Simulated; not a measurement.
Molecular dynamics of CH$_{6}$ClNSi$_{2}$ (part 2 of 4)

CH$_{6}$ClNSi$_{2}$; RKS r2SCAN-D4/STO-3G. It belongs to a series of runs on one base structure; here: dynamics from the start.

Geometry of the input (Å):
```
C  -1.7238  1.4768  0.4926
N  -1.4225  0.2096  0.4878
Si -0.1777  -0.3456  -0.7015
Si 1.6100  -1.2125  0.3871
Cl 0.4345  1.2377  -1.9881
H  -2.4822  1.8415  1.2142
H  -1.2937  2.2583  -0.1742
H  -0.8522  -1.3036  -1.5603
H  2.5503  -1.7481  -0.5706
H  2.2614  -0.1941  1.1775
H  1.1613  -2.2771  1.2561
```

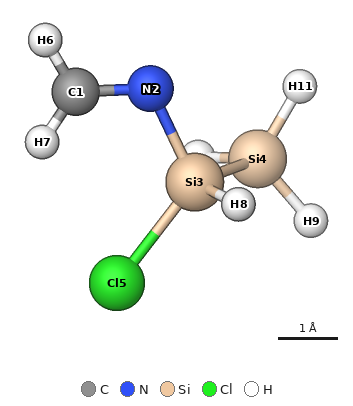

Fig. 1: The geometry at step 187 of the log (ball-and-stick view, seen at an oblique angle; atoms are numbered from 1 in the order of the input).

## Output, continued
```
md step   114: t =    57.00 fs  T =   177.4 K  F+E_penalty+E_count = -30549.59878606 eV  E_kin = 0.252297 eV  (12 SCF iters)
md step   115: t =    57.50 fs  T =   180.4 K  F+E_penalty+E_count = -30549.61160415 eV  E_kin = 0.256448 eV  (12 SCF iters)
md step   116: t =    58.00 fs  T =   198.4 K  F+E_penalty+E_count = -30549.62493180 eV  E_kin = 0.282113 eV  (12 SCF iters)
md step   117: t =    58.50 fs  T =   212.2 K  F+E_penalty+E_count = -30549.63693895 eV  E_kin = 0.301744 eV  (12 SCF iters)
md step   118: t =    59.00 fs  T =   217.7 K  F+E_penalty+E_count = -30549.64602876 eV  E_kin = 0.309570 eV  (12 SCF iters)
md step   119: t =    59.50 fs  T =   219.6 K  F+E_penalty+E_count = -30549.65224172 eV  E_kin = 0.312285 eV  (12 SCF iters)
md step   120: t =    60.00 fs  T =   195.9 K  F+E_penalty+E_count = -30549.65489734 eV  E_kin = 0.278567 eV  (12 SCF iters)
md step   121: t =    60.50 fs  T =   209.7 K  F+E_penalty+E_count = -30549.65495710 eV  E_kin = 0.298177 eV  (12 SCF iters)
md step   122: t =    61.00 fs  T =   185.3 K  F+E_penalty+E_count = -30549.65353892 eV  E_kin = 0.263529 eV  (12 SCF iters)
md step   123: t =    61.50 fs  T =   184.5 K  F+E_penalty+E_count = -30549.65297407 eV  E_kin = 0.262306 eV  (12 SCF iters)
md step   124: t =    62.00 fs  T =   190.6 K  F+E_penalty+E_count = -30549.65291185 eV  E_kin = 0.270973 eV  (12 SCF iters)
md step   125: t =    62.50 fs  T =   160.0 K  F+E_penalty+E_count = -30549.65414333 eV  E_kin = 0.227566 eV  (12 SCF iters)
md step   126: t =    63.00 fs  T =   171.2 K  F+E_penalty+E_count = -30549.65950219 eV  E_kin = 0.243445 eV  (13 SCF iters)
md step   127: t =    63.50 fs  T =   172.2 K  F+E_penalty+E_count = -30549.66668674 eV  E_kin = 0.244814 eV  (13 SCF iters)
md step   128: t =    64.00 fs  T =   175.0 K  F+E_penalty+E_count = -30549.67377520 eV  E_kin = 0.248865 eV  (12 SCF iters)
md step   129: t =    64.50 fs  T =   196.1 K  F+E_penalty+E_count = -30549.68026613 eV  E_kin = 0.278897 eV  (12 SCF iters)
md step   130: t =    65.00 fs  T =   220.8 K  F+E_penalty+E_count = -30549.68487473 eV  E_kin = 0.313914 eV  (12 SCF iters)
md step   131: t =    65.50 fs  T =   210.4 K  F+E_penalty+E_count = -30549.68839649 eV  E_kin = 0.299228 eV  (12 SCF iters)
md step   132: t =    66.00 fs  T =   219.0 K  F+E_penalty+E_count = -30549.69262598 eV  E_kin = 0.311358 eV  (12 SCF iters)
md step   133: t =    66.50 fs  T =   222.8 K  F+E_penalty+E_count = -30549.69762200 eV  E_kin = 0.316768 eV  (12 SCF iters)
md step   134: t =    67.00 fs  T =   251.9 K  F+E_penalty+E_count = -30549.70217118 eV  E_kin = 0.358158 eV  (12 SCF iters)
md step   135: t =    67.50 fs  T =   260.3 K  F+E_penalty+E_count = -30549.70759450 eV  E_kin = 0.370108 eV  (12 SCF iters)
md step   136: t =    68.00 fs  T =   255.8 K  F+E_penalty+E_count = -30549.71498227 eV  E_kin = 0.363667 eV  (12 SCF iters)
md step   137: t =    68.50 fs  T =   267.9 K  F+E_penalty+E_count = -30549.72328480 eV  E_kin = 0.380925 eV  (19 SCF iters)
md step   138: t =    69.00 fs  T =   271.2 K  F+E_penalty+E_count = -30549.73115525 eV  E_kin = 0.385571 eV  (19 SCF iters)
md step   139: t =    69.50 fs  T =   274.9 K  F+E_penalty+E_count = -30549.73697168 eV  E_kin = 0.390910 eV  (19 SCF iters)
md step   140: t =    70.00 fs  T =   295.1 K  F+E_penalty+E_count = -30549.73886273 eV  E_kin = 0.419532 eV  (19 SCF iters)
md step   141: t =    70.50 fs  T =   305.1 K  F+E_penalty+E_count = -30549.73575842 eV  E_kin = 0.433796 eV  (19 SCF iters)
md step   142: t =    71.00 fs  T =   300.7 K  F+E_penalty+E_count = -30549.72817013 eV  E_kin = 0.427568 eV  (19 SCF iters)
md step   143: t =    71.50 fs  T =   289.7 K  F+E_penalty+E_count = -30549.71659889 eV  E_kin = 0.411933 eV  (19 SCF iters)
md step   144: t =    72.00 fs  T =   247.2 K  F+E_penalty+E_count = -30549.70392525 eV  E_kin = 0.351510 eV  (12 SCF iters)
md step   145: t =    72.50 fs  T =   242.0 K  F+E_penalty+E_count = -30549.69368550 eV  E_kin = 0.344032 eV  (12 SCF iters)
md step   146: t =    73.00 fs  T =   236.4 K  F+E_penalty+E_count = -30549.68756514 eV  E_kin = 0.336177 eV  (12 SCF iters)
md step   147: t =    73.50 fs  T =   274.8 K  F+E_penalty+E_count = -30549.68674042 eV  E_kin = 0.390751 eV  (12 SCF iters)
md step   148: t =    74.00 fs  T =   294.5 K  F+E_penalty+E_count = -30549.68951902 eV  E_kin = 0.418722 eV  (12 SCF iters)
md step   149: t =    74.50 fs  T =   277.3 K  F+E_penalty+E_count = -30549.69671171 eV  E_kin = 0.394281 eV  (12 SCF iters)
md step   150: t =    75.00 fs  T =   299.0 K  F+E_penalty+E_count = -30549.70910564 eV  E_kin = 0.425181 eV  (12 SCF iters)
md step   151: t =    75.50 fs  T =   308.6 K  F+E_penalty+E_count = -30549.72109614 eV  E_kin = 0.438822 eV  (19 SCF iters)
md step   152: t =    76.00 fs  T =   348.8 K  F+E_penalty+E_count = -30549.72893751 eV  E_kin = 0.495948 eV  (19 SCF iters)
md step   153: t =    76.50 fs  T =   345.6 K  F+E_penalty+E_count = -30549.73067605 eV  E_kin = 0.491364 eV  (19 SCF iters)
md step   154: t =    77.00 fs  T =   329.0 K  F+E_penalty+E_count = -30549.72486691 eV  E_kin = 0.467757 eV  (19 SCF iters)
md step   155: t =    77.50 fs  T =   322.6 K  F+E_penalty+E_count = -30549.71188765 eV  E_kin = 0.458685 eV  (19 SCF iters)
md step   156: t =    78.00 fs  T =   309.2 K  F+E_penalty+E_count = -30549.69534487 eV  E_kin = 0.439606 eV  (19 SCF iters)
md step   157: t =    78.50 fs  T =   316.0 K  F+E_penalty+E_count = -30549.67653746 eV  E_kin = 0.449364 eV  (12 SCF iters)
md step   158: t =    79.00 fs  T =   290.2 K  F+E_penalty+E_count = -30549.65926780 eV  E_kin = 0.412592 eV  (12 SCF iters)
md step   159: t =    79.50 fs  T =   259.0 K  F+E_penalty+E_count = -30549.65038317 eV  E_kin = 0.368288 eV  (12 SCF iters)
md step   160: t =    80.00 fs  T =   243.5 K  F+E_penalty+E_count = -30549.64931799 eV  E_kin = 0.346208 eV  (12 SCF iters)
md step   161: t =    80.50 fs  T =   248.5 K  F+E_penalty+E_count = -30549.65607518 eV  E_kin = 0.353300 eV  (12 SCF iters)
md step   162: t =    81.00 fs  T =   261.8 K  F+E_penalty+E_count = -30549.67002805 eV  E_kin = 0.372290 eV  (12 SCF iters)
md step   163: t =    81.50 fs  T =   292.5 K  F+E_penalty+E_count = -30549.68514526 eV  E_kin = 0.415887 eV  (12 SCF iters)
md step   164: t =    82.00 fs  T =   325.6 K  F+E_penalty+E_count = -30549.69753902 eV  E_kin = 0.462983 eV  (12 SCF iters)
md step   165: t =    82.50 fs  T =   301.2 K  F+E_penalty+E_count = -30549.70582486 eV  E_kin = 0.428290 eV  (12 SCF iters)
md step   166: t =    83.00 fs  T =   318.7 K  F+E_penalty+E_count = -30549.70879299 eV  E_kin = 0.453110 eV  (12 SCF iters)
md step   167: t =    83.50 fs  T =   320.3 K  F+E_penalty+E_count = -30549.70472058 eV  E_kin = 0.455443 eV  (19 SCF iters)
md step   168: t =    84.00 fs  T =   298.5 K  F+E_penalty+E_count = -30549.69199271 eV  E_kin = 0.424402 eV  (19 SCF iters)
md step   169: t =    84.50 fs  T =   278.1 K  F+E_penalty+E_count = -30549.67421007 eV  E_kin = 0.395391 eV  (19 SCF iters)
md step   170: t =    85.00 fs  T =   263.7 K  F+E_penalty+E_count = -30549.65418131 eV  E_kin = 0.375005 eV  (12 SCF iters)
md step   171: t =    85.50 fs  T =   235.5 K  F+E_penalty+E_count = -30549.63589715 eV  E_kin = 0.334822 eV  (12 SCF iters)
md step   172: t =    86.00 fs  T =   218.8 K  F+E_penalty+E_count = -30549.62259034 eV  E_kin = 0.311049 eV  (13 SCF iters)
md step   173: t =    86.50 fs  T =   231.4 K  F+E_penalty+E_count = -30549.61479454 eV  E_kin = 0.328957 eV  (12 SCF iters)
md step   174: t =    87.00 fs  T =   201.9 K  F+E_penalty+E_count = -30549.61408852 eV  E_kin = 0.287045 eV  (13 SCF iters)
md step   175: t =    87.50 fs  T =   222.9 K  F+E_penalty+E_count = -30549.62032414 eV  E_kin = 0.316947 eV  (13 SCF iters)
md step   176: t =    88.00 fs  T =   216.6 K  F+E_penalty+E_count = -30549.63199999 eV  E_kin = 0.307990 eV  (13 SCF iters)
md step   177: t =    88.50 fs  T =   239.1 K  F+E_penalty+E_count = -30549.64987200 eV  E_kin = 0.340010 eV  (12 SCF iters)
md step   178: t =    89.00 fs  T =   248.0 K  F+E_penalty+E_count = -30549.66940558 eV  E_kin = 0.352551 eV  (19 SCF iters)
md step   179: t =    89.50 fs  T =   270.2 K  F+E_penalty+E_count = -30549.68646681 eV  E_kin = 0.384237 eV  (19 SCF iters)
md step   180: t =    90.00 fs  T =   301.3 K  F+E_penalty+E_count = -30549.69754636 eV  E_kin = 0.428416 eV  (19 SCF iters)
md step   181: t =    90.50 fs  T =   298.9 K  F+E_penalty+E_count = -30549.69756894 eV  E_kin = 0.424971 eV  (19 SCF iters)
md step   182: t =    91.00 fs  T =   276.8 K  F+E_penalty+E_count = -30549.68887134 eV  E_kin = 0.393527 eV  (19 SCF iters)
md step   183: t =    91.50 fs  T =   269.5 K  F+E_penalty+E_count = -30549.67242922 eV  E_kin = 0.383236 eV  (19 SCF iters)
md step   184: t =    92.00 fs  T =   293.4 K  F+E_penalty+E_count = -30549.64515900 eV  E_kin = 0.417130 eV  (19 SCF iters)
md step   185: t =    92.50 fs  T =   281.8 K  F+E_penalty+E_count = -30549.60918534 eV  E_kin = 0.400624 eV  (19 SCF iters)
md step   186: t =    93.00 fs  T =   247.1 K  F+E_penalty+E_count = -30549.57586386 eV  E_kin = 0.351368 eV  (12 SCF iters)
md step   187: t =    93.50 fs  T =   238.1 K  F+E_penalty+E_count = -30549.55342632 eV  E_kin = 0.338535 eV  (12 SCF iters)
md step   188: t =    94.00 fs  T =   235.9 K  F+E_penalty+E_count = -30549.54525207 eV  E_kin = 0.335469 eV  (12 SCF iters)
md step   189: t =    94.50 fs  T =   221.9 K  F+E_penalty+E_count = -30549.54971415 eV  E_kin = 0.315544 eV  (12 SCF iters)
md step   190: t =    95.00 fs  T =   226.0 K  F+E_penalty+E_count = -30549.56578729 eV  E_kin = 0.321397 eV  (12 SCF iters)
md step   191: t =    95.50 fs  T =   259.8 K  F+E_penalty+E_count = -30549.59555671 eV  E_kin = 0.369412 eV  (19 SCF iters)
md step   192: t =    96.00 fs  T =   271.3 K  F+E_penalty+E_count = -30549.62850700 eV  E_kin = 0.385769 eV  (19 SCF iters)
md step   193: t =    96.50 fs  T =   263.5 K  F+E_penalty+E_count = -30549.65233466 eV  E_kin = 0.374674 eV  (19 SCF iters)
md step   194: t =    97.00 fs  T =   275.2 K  F+E_penalty+E_count = -30549.66272717 eV  E_kin = 0.391264 eV  (19 SCF iters)
md step   195: t =    97.50 fs  T =   270.3 K  F+E_penalty+E_count = -30549.65943678 eV  E_kin = 0.384380 eV  (19 SCF iters)
md step   196: t =    98.00 fs  T =   257.9 K  F+E_penalty+E_count = -30549.64694279 eV  E_kin = 0.366708 eV  (19 SCF iters)
md step   197: t =    98.50 fs  T =   227.2 K  F+E_penalty+E_count = -30549.62875697 eV  E_kin = 0.322999 eV  (19 SCF iters)
md step   198: t =    99.00 fs  T =   211.0 K  F+E_penalty+E_count = -30549.60825610 eV  E_kin = 0.300047 eV  (19 SCF iters)
md step   199: t =    99.50 fs  T =   201.1 K  F+E_penalty+E_count = -30549.59023865 eV  E_kin = 0.285995 eV  (12 SCF iters)
md step   200: t =   100.00 fs  T =   196.1 K  F+E_penalty+E_count = -30549.57867807 eV  E_kin = 0.278807 eV  (12 SCF iters)
md step   201: t =   100.50 fs  T =   192.9 K  F+E_penalty+E_count = -30549.57606747 eV  E_kin = 0.274331 eV  (12 SCF iters)
md step   202: t =   101.00 fs  T =   210.6 K  F+E_penalty+E_count = -30549.58202178 eV  E_kin = 0.299401 eV  (12 SCF iters)
md step   203: t =   101.50 fs  T =   224.8 K  F+E_penalty+E_count = -30549.59459660 eV  E_kin = 0.319686 eV  (12 SCF iters)
md step   204: t =   102.00 fs  T =   245.6 K  F+E_penalty+E_count = -30549.61248283 eV  E_kin = 0.349221 eV  (12 SCF iters)
md step   205: t =   102.50 fs  T =   287.2 K  F+E_penalty+E_count = -30549.63427073 eV  E_kin = 0.408319 eV  (12 SCF iters)
md step   206: t =   103.00 fs  T =   303.9 K  F+E_penalty+E_count = -30549.65962013 eV  E_kin = 0.432086 eV  (19 SCF iters)
md step   207: t =   103.50 fs  T =   285.0 K  F+E_penalty+E_count = -30549.68504453 eV  E_kin = 0.405206 eV  (19 SCF iters)
md step   208: t =   104.00 fs  T =   285.3 K  F+E_penalty+E_count = -30549.70570169 eV  E_kin = 0.405683 eV  (19 SCF iters)
md step   209: t =   104.50 fs  T =   288.9 K  F+E_penalty+E_count = -30549.71832575 eV  E_kin = 0.410737 eV  (19 SCF iters)
md step   210: t =   105.00 fs  T =   309.0 K  F+E_penalty+E_count = -30549.72232281 eV  E_kin = 0.439424 eV  (19 SCF iters)
md step   211: t =   105.50 fs  T =   292.0 K  F+E_penalty+E_count = -30549.71879321 eV  E_kin = 0.415137 eV  (19 SCF iters)
md step   212: t =   106.00 fs  T =   258.2 K  F+E_penalty+E_count = -30549.70920328 eV  E_kin = 0.367125 eV  (19 SCF iters)
md step   213: t =   106.50 fs  T =   237.5 K  F+E_penalty+E_count = -30549.69647514 eV  E_kin = 0.337659 eV  (12 SCF iters)
md step   214: t =   107.00 fs  T =   219.7 K  F+E_penalty+E_count = -30549.68391983 eV  E_kin = 0.312444 eV  (12 SCF iters)
md step   215: t =   107.50 fs  T =   207.4 K  F+E_penalty+E_count = -30549.67366948 eV  E_kin = 0.294860 eV  (12 SCF iters)
md step   216: t =   108.00 fs  T =   210.1 K  F+E_penalty+E_count = -30549.67134636 eV  E_kin = 0.298742 eV  (12 SCF iters)
md step   217: t =   108.50 fs  T =   229.4 K  F+E_penalty+E_count = -30549.67941822 eV  E_kin = 0.326173 eV  (12 SCF iters)
md step   218: t =   109.00 fs  T =   272.1 K  F+E_penalty+E_count = -30549.69528356 eV  E_kin = 0.386958 eV  (12 SCF iters)
md step   219: t =   109.50 fs  T =   259.5 K  F+E_penalty+E_count = -30549.71445262 eV  E_kin = 0.368992 eV  (19 SCF iters)
md step   220: t =   110.00 fs  T =   280.7 K  F+E_penalty+E_count = -30549.73265540 eV  E_kin = 0.399131 eV  (19 SCF iters)
md step   221: t =   110.50 fs  T =   299.8 K  F+E_penalty+E_count = -30549.74600510 eV  E_kin = 0.426314 eV  (19 SCF iters)
md step   222: t =   111.00 fs  T =   298.4 K  F+E_penalty+E_count = -30549.75189256 eV  E_kin = 0.424307 eV  (19 SCF iters)
md step   223: t =   111.50 fs  T =   295.9 K  F+E_penalty+E_count = -30549.74904387 eV  E_kin = 0.420738 eV  (19 SCF iters)
md step   224: t =   112.00 fs  T =   266.8 K  F+E_penalty+E_count = -30549.73912810 eV  E_kin = 0.379395 eV  (19 SCF iters)
md step   225: t =   112.50 fs  T =   239.1 K  F+E_penalty+E_count = -30549.72556013 eV  E_kin = 0.339904 eV  (12 SCF iters)
md step   226: t =   113.00 fs  T =   232.6 K  F+E_penalty+E_count = -30549.71041008 eV  E_kin = 0.330786 eV  (12 SCF iters)
md step   227: t =   113.50 fs  T =   226.9 K  F+E_penalty+E_count = -30549.69459401 eV  E_kin = 0.322652 eV  (12 SCF iters)
md step   228: t =   114.00 fs  T =   220.4 K  F+E_penalty+E_count = -30549.68070056 eV  E_kin = 0.313420 eV  (12 SCF iters)
md step   229: t =   114.50 fs  T =   224.8 K  F+E_penalty+E_count = -30549.66954844 eV  E_kin = 0.319656 eV  (12 SCF iters)
md step   230: t =   115.00 fs  T =   223.8 K  F+E_penalty+E_count = -30549.66201455 eV  E_kin = 0.318277 eV  (12 SCF iters)
md step   231: t =   115.50 fs  T =   207.4 K  F+E_penalty+E_count = -30549.65862956 eV  E_kin = 0.294897 eV  (12 SCF iters)
md step   232: t =   116.00 fs  T =   194.0 K  F+E_penalty+E_count = -30549.66023170 eV  E_kin = 0.275834 eV  (12 SCF iters)
md step   233: t =   116.50 fs  T =   194.8 K  F+E_penalty+E_count = -30549.66642302 eV  E_kin = 0.276996 eV  (12 SCF iters)
md step   234: t =   117.00 fs  T =   200.3 K  F+E_penalty+E_count = -30549.67511708 eV  E_kin = 0.284836 eV  (12 SCF iters)
md step   235: t =   117.50 fs  T =   212.0 K  F+E_penalty+E_count = -30549.68498073 eV  E_kin = 0.301477 eV  (12 SCF iters)
md step   236: t =   118.00 fs  T =   222.0 K  F+E_penalty+E_count = -30549.69524304 eV  E_kin = 0.315683 eV  (19 SCF iters)
md step   237: t =   118.50 fs  T =   243.5 K  F+E_penalty+E_count = -30549.70479870 eV  E_kin = 0.346219 eV  (19 SCF iters)
md step   238: t =   119.00 fs  T =   275.1 K  F+E_penalty+E_count = -30549.71144799 eV  E_kin = 0.391136 eV  (19 SCF iters)
md step   239: t =   119.50 fs  T =   284.5 K  F+E_penalty+E_count = -30549.71050603 eV  E_kin = 0.404514 eV  (19 SCF iters)
md step   240: t =   120.00 fs  T =   277.6 K  F+E_penalty+E_count = -30549.69977834 eV  E_kin = 0.394704 eV  (19 SCF iters)
md step   241: t =   120.50 fs  T =   261.4 K  F+E_penalty+E_count = -30549.68273351 eV  E_kin = 0.371632 eV  (19 SCF iters)
md step   242: t =   121.00 fs  T =   255.7 K  F+E_penalty+E_count = -30549.66455697 eV  E_kin = 0.363582 eV  (19 SCF iters)
md step   243: t =   121.50 fs  T =   238.0 K  F+E_penalty+E_count = -30549.64747403 eV  E_kin = 0.338353 eV  (12 SCF iters)
md step   244: t =   122.00 fs  T =   219.1 K  F+E_penalty+E_count = -30549.63304599 eV  E_kin = 0.311485 eV  (12 SCF iters)
md step   245: t =   122.50 fs  T =   198.6 K  F+E_penalty+E_count = -30549.62618318 eV  E_kin = 0.282342 eV  (12 SCF iters)
md step   246: t =   123.00 fs  T =   210.9 K  F+E_penalty+E_count = -30549.62694360 eV  E_kin = 0.299846 eV  (12 SCF iters)
md step   247: t =   123.50 fs  T =   224.2 K  F+E_penalty+E_count = -30549.63409183 eV  E_kin = 0.318833 eV  (12 SCF iters)
md step   248: t =   124.00 fs  T =   229.1 K  F+E_penalty+E_count = -30549.64440412 eV  E_kin = 0.325695 eV  (12 SCF iters)
md step   249: t =   124.50 fs  T =   248.5 K  F+E_penalty+E_count = -30549.65398382 eV  E_kin = 0.353303 eV  (19 SCF iters)
md step   250: t =   125.00 fs  T =   259.2 K  F+E_penalty+E_count = -30549.66232575 eV  E_kin = 0.368493 eV  (19 SCF iters)
md step   251: t =   125.50 fs  T =   261.7 K  F+E_penalty+E_count = -30549.66670722 eV  E_kin = 0.372068 eV  (19 SCF iters)
md step   252: t =   126.00 fs  T =   225.0 K  F+E_penalty+E_count = -30549.66542867 eV  E_kin = 0.319894 eV  (12 SCF iters)
md step   253: t =   126.50 fs  T =   209.5 K  F+E_penalty+E_count = -30549.66136693 eV  E_kin = 0.297930 eV  (12 SCF iters)
md step   254: t =   127.00 fs  T =   182.7 K  F+E_penalty+E_count = -30549.65581520 eV  E_kin = 0.259790 eV  (12 SCF iters)
md step   255: t =   127.50 fs  T =   184.1 K  F+E_penalty+E_count = -30549.65085795 eV  E_kin = 0.261811 eV  (12 SCF iters)
md step   256: t =   128.00 fs  T =   186.1 K  F+E_penalty+E_count = -30549.64733525 eV  E_kin = 0.264664 eV  (12 SCF iters)
md step   257: t =   128.50 fs  T =   175.5 K  F+E_penalty+E_count = -30549.64522373 eV  E_kin = 0.249536 eV  (12 SCF iters)
md step   258: t =   129.00 fs  T =   176.9 K  F+E_penalty+E_count = -30549.64700444 eV  E_kin = 0.251488 eV  (12 SCF iters)
md step   259: t =   129.50 fs  T =   194.1 K  F+E_penalty+E_count = -30549.65106673 eV  E_kin = 0.275916 eV  (12 SCF iters)
md step   260: t =   130.00 fs  T =   206.6 K  F+E_penalty+E_count = -30549.65455892 eV  E_kin = 0.293780 eV  (12 SCF iters)
```

Timing: the r2SCAN-D4/STO-3G dynamics run behind this (11 atoms in its input) took 14 min (wall time) on one thread of Intel Xeon at 2.7 GHz, with a peak memory of 0.11 GiB. The command was `dft run input.yaml --threads 1 --pin off --max-ram 2048MiB --backend cpu --events-out ev --progress --plain --runs-dir out`. The host was shared with other jobs. The program was a development build.
